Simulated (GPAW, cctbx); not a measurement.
# How far are the atoms of ZnAg2F4 from free atoms?

Question: by how much does bonding change the X-ray structure factors of ZnAg2F4, and what does a routine refinement make of it?

The start was made by putting kin elements into a known structure type; the compound need not exist, or be stable, in this form. All numbers below are calculated.

## 1. Relax the structure

The density hangs on the geometry, so cell and atoms are relaxed first, with the symmetry held. The cutoff is set higher than for the density because stress converges slowly with plane waves.

Settings: GPAW 26.7.0, PBE, 900 eV, 4×4×4 k-points, Fermi–Dirac width 0.05 eV, BFGS to 0.03 eV/Å.

```text
cell
1.0
     0.000000000   -3.938000000    0.000000000
     3.938000000    0.000000000    0.000000000
    -1.969000000    1.969000000    6.021500000
Ag Zn F
2 1 4
Direct
0.645900000 0.645900000 0.291800000
0.354100000 0.354100000 0.708200000
0.000000000 0.000000000 0.000000000
0.500000000 0.000000000 0.000000000
0.000000000 0.500000000 0.000000000
0.839200000 0.839200000 0.678400000
0.160800000 0.160800000 0.321600000
```

```console
$ OMP_NUM_THREADS=1 mpirun -n 4 gpaw python run.py > gpaw.log
```

```text
BFGS:    0      -24.323246        1.048544
BFGS:    1      -24.372179        0.817576
BFGS:    2      -24.502927        0.341063
BFGS:    3      -24.516226        0.290948
...
BFGS:    9      -24.601529        0.061027
BFGS:   10      -24.601260        0.040962
BFGS:   11      -24.601441        0.026840
cell  4.0379 4.0379 6.7929  107.29 107.29 90.00
volume 100.495 A^3, largest force 0.026 eV/A, largest stress 0.30 GPa
```

After 11 steps the volume has changed by +7.6 % and the energy by -0.278 eV; the largest stress left is 0.30 GPa. It took 10 min on 4 cores of Arm Neoverse V1 (shared host), peak memory 1.8 GiB.

Relaxed structure: I4/mmm (no. 139), a = 4.0379 Å, b = 4.0379 Å, c = 12.3275 Å, α = 90.00°, β = 90.00°, γ = 90.00°.

```csv
atom,mult.,x,y,z
Ag1,4,1/2,1/2,0.1484
Zn1,2,0,0,0
F1,4,0,1/2,0
F2,4,1/2,1/2,0.3346
```

## 2. Density and charge transfer

X-rays see the whole electron density, so the PAW density is rebuilt with its core regions. Subtracting spherical free atoms from the same code cancels the cores and leaves the deformation density Δρ, the part due to bonding.

Settings: PBE, 550 eV, 5×5×5 k-points, Fermi–Dirac width 0.05 eV; primitive cell of 7 atoms.

```console
$ OMP_NUM_THREADS=1 mpirun -n 4 gpaw python run.py > gpaw.log
```

```text
|iter:   1|       0s |  -27.202786 | -0.28 |       |
|iter:   2|       3s |  -26.404312 | -1.38 | -1.21 |
|iter:   3|       6s |  -24.270578 | -0.33 | -1.26 |
...
|iter:   8|      22s |  -24.232271c| -5.00 | -3.42 |
|iter:   9|      25s |  -24.232274c| -6.59 | -4.23c|
|iter:  10|      28s |  -24.232274c| -7.88c| -5.01c|
```

```text
gpts.py:43: UserWarning: Initial realspace grid (24,24,40) inconsistent with symmetries.
gpts.py:43: UserWarning: Initial realspace grid (24,24,40) inconsistent with symmetries.
gpts.py:43: UserWarning: Initial realspace grid (24,24,40) inconsistent with symmetries.
gpts.py:43: UserWarning: Initial realspace grid (24,24,40) inconsistent with symmetries.
gpts.py:70: UserWarning: Using symmetrized grid: (40,40,40).
gpts.py:70: UserWarning: Using symmetrized grid: (40,40,40).
gpts.py:70: UserWarning: Using symmetrized grid: (40,40,40).
gpts.py:70: UserWarning: Using symmetrized grid: (40,40,40).
grid (80, 80, 80)  electrons 160.000  moved by bonding 1.479 e
deformation density beyond 0.5 A of the nuclei: max 0.171, min -0.100 e/A^3
atom        x       y       z   Voronoi charge  moment
Ag1    0.6484  0.6484  0.2969      0.288       0.00
Ag2    0.3516  0.3516  0.7031      0.288       0.00
Zn3    0.0000  0.0000  0.0000      0.388       0.00
F 4    0.5000  0.0000  0.0000     -0.214       0.00
F 5    0.0000  0.5000  0.0000     -0.214       0.00
F 6    0.8346  0.8346  0.6692     -0.268       0.00
F 7    0.1654  0.1654  0.3308     -0.268       0.00
mean inner potential of superposed free atoms 14.518 V
total magnetic moment 0.000 muB
```

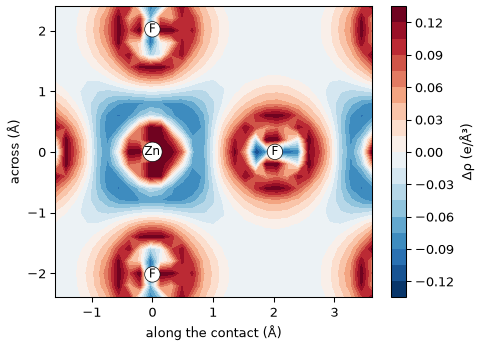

Deformation density in a plane through the shortest contact of the Zn atom at the origin; red gains electrons, blue loses them.

F gains most (-0.24 e) and Zn loses most (+0.39 e), in averages over each element's sites, as electronegativity suggests. Such charges fall far short of formal ones, since overlapping free atoms already put density on their neighbours. Along the shortest contact from the Zn atom at the map's origin, Zn–F at 2.02 Å, Δρ is -0.01 e/Å³ at the midpoint and highest, +0.13, 1.39 Å from Zn (points within 0.5 Å of a nucleus left out): little sits at the middle, as in a polar contact, whose build-up shifts to the more electronegative atom. At the midpoints of other shortest contacts it is -0.02 (Ag–F, 2.29 Å), -0.03 (F–F, 2.85 Å) and -0.02 (Ag–Zn, 3.39 Å) e/Å³. Point values carry grid noise of about 0.01 e/Å³. The run needed 10 iterations, 46 s.

## 3. Structure factors

The Fourier components of Δρ, added to those of the free atoms, give the static X-ray structure factors; the Mott–Bethe relation turns them into the Fourier components V of the potential that fast electrons feel.

```text
static structure factors of the conventional cell: F in electrons, V (Mott-Bethe) in volts
   h  k  l      d  |F| table  |F| free   |F| DFT   change   |V| free  |V| DFT  change %
   0  0  2  6.1638    22.520    22.512    22.518    0.006     1.223    1.218     -0.4
   1  0  1  3.8373    31.148    31.132    30.806   -0.326     0.876    0.985     12.5
   0  0  4  3.0819    69.232    69.164    69.069   -0.095     2.195    2.216      0.9
   1  0  3  2.8801   171.536   171.399   170.215   -1.184     5.604    5.828      4.0
   1  1  0  2.8552   209.003   208.658   208.434   -0.225     7.314    7.356      0.6
   1  1  2  2.5908    36.332    36.103    37.463    1.360     1.833    1.624    -11.4
   1  0  5  2.1043    64.159    63.831    64.161    0.330     2.233    2.200     -1.5
   1  1  4  2.0945   110.347   110.126   111.149    1.023     4.119    4.017     -2.5
   0  0  6  2.0546   203.122   202.362   203.881    1.519     7.213    7.067     -2.0
   2  0  0  2.0189   233.559   232.750   234.024    1.274     8.110    7.992     -1.5
   2  0  2  1.9186    15.731    15.451    15.866    0.415     0.711    0.676     -4.9
   2  1  1  1.7867    26.088    26.325    26.129   -0.196     0.540    0.554      2.6
   2  0  4  1.6888    57.108    57.319    57.212   -0.107     1.430    1.437      0.5
   1  1  6  1.6677   141.718   141.340   141.710    0.370     4.056    4.033     -0.6
```

The largest X-ray change is +1.52 e on 006, 0.8 % of |F|. For electrons V goes as (Z − F)/g², so a change of F counts against Z − F, which is small at low angle and wherever the atoms' terms cancel: |V| of 101 moves by +12.5 % (0.88 to 0.98 V) against -1.0 % in |F|. The tabulated Hartree–Fock atoms differ from the free DFT atoms by up to 0.81 e, so the choice of reference atom matters too.

## 4. Refining ordinary atoms against data with bonding

Routine crystallography fits spherical atoms. To see the bias, intensities are simulated from tabulated atoms plus the DFT change ΔF, so that bonding alone can misfit (4610 reflections of the full sphere, merged to the counts below, to 0.45 Å, 1.5 % proportional noise plus counting noise, assumed isotropic U as listed, Δρ smeared by the mean U) and refined with cctbx over different ranges.

| range | data | R1 | GooF | U Ag1 (true 0.0068) | U Zn1 (true 0.008) | U F1 (true 0.0115) | U F2 (true 0.0115) | largest shift (Å) | Δρ max, min (e/Å³) |
| --- | --- | --- | --- | --- | --- | --- | --- | --- | --- |
| all data | 386 | 0.0043 | 1.02 | 0.0068 | 0.0080 | 0.0114 | 0.0115 | 0.0001 | 0.27, -0.32 |
| low resolution, d > 0.84 | 74 | 0.0039 | 1.27 | 0.0070 | 0.0081 | 0.0121 | 0.0117 | 0.0004 | 0.13, -0.15 |
| high order, d < 0.75 | 289 | 0.0042 | 0.90 | 0.0068 | 0.0080 | 0.0113 | 0.0115 | 0.0001 | 0.26, -0.20 |
| occupancies free, d > 0.7 | 117 | 0.0036 | 1.06 | 0.0069 | 0.0081 | 0.0126 | 0.0129 | 0.0000 | 0.14, -0.16 |

With all data GooF is 1.02, so at this noise the bonding hardly shows; the top residual peak, near noise level, lies 0.51 Å from Zn and 1.53 Å from F. No U is off by more than 3 s.u. at low resolution. With Ag1 held at 1 and the scale free, the other occupancies refine to Zn1 1.002(0.002), F1 1.017(0.005) and F2 1.027(0.006), on sites that are all full: they absorb part of the misfit, and only ratios to the fixed site mean anything.

## 5. Answer

Bonding moves 1.48 e in the primitive cell of ZnAg2F4 and changes the structure factors of the conventional cell in the table above by at most 1.52 e (006, 0.8 %), and among reflections above 2 % of the strongest by up to 3.8 % (112). The shortest bond, Zn–F, has Δρ = -0.01 e/Å³ at its midpoint, low for a shared bond; with the charge transfer this is a polar contact. With all data GooF is 1.02, so at this noise the bonding hardly shows. Limits: static density, frozen cores, no spin–orbit coupling.

[Outputs are excerpts: Python notices, other lines and further rows are left out; steps that failed or that the build refused (PBEsol, TPSS) are not shown.]

[Logs are printed without paths, hosts, clocks, repeated set-up lines and the standing remarks that a program may print on its own settings, such as how far it seeks lower states.]
